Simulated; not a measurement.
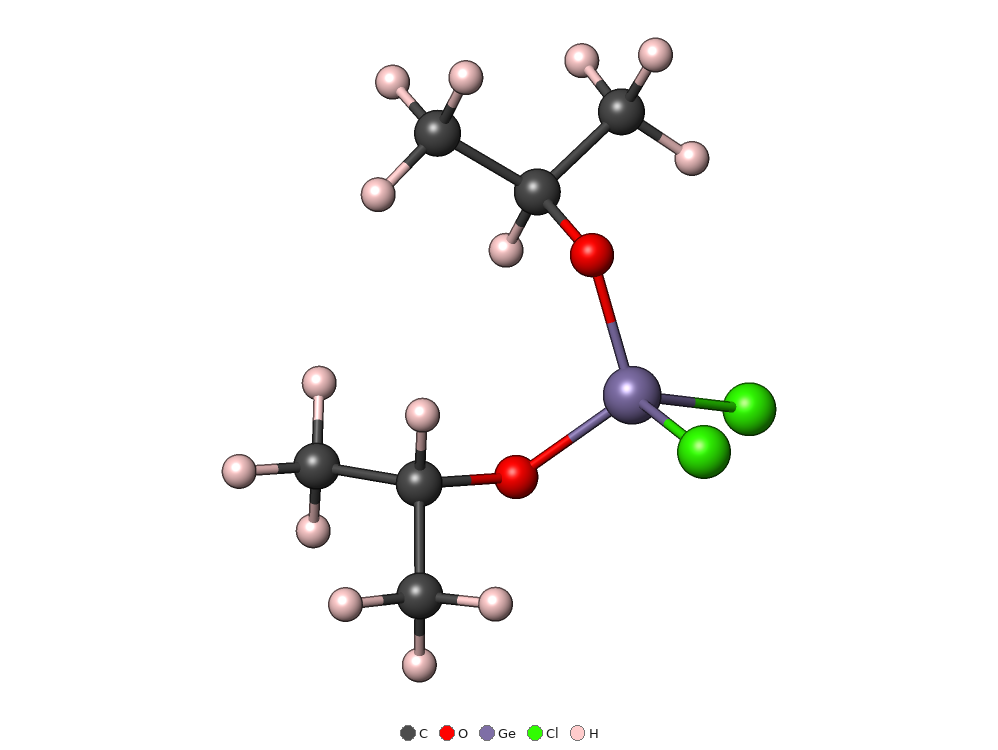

Source: calculation with the program.

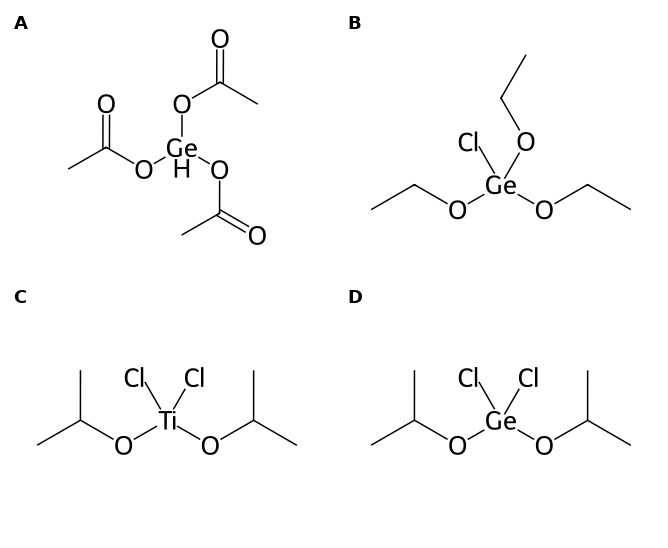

Which structural formula matches the 3D model?

Answer. D, `CC(C)[O][Ge]([Cl])([Cl])[O]C(C)C`.

Run times: 4 timed runs behind this (inputs of 23 to 26 atoms) needed 7 to 37 s of wall time each, on one NVIDIA H100 GPU, with 11 threads of AMD EPYC 7R13. The hosts were shared, and the program was a development build.
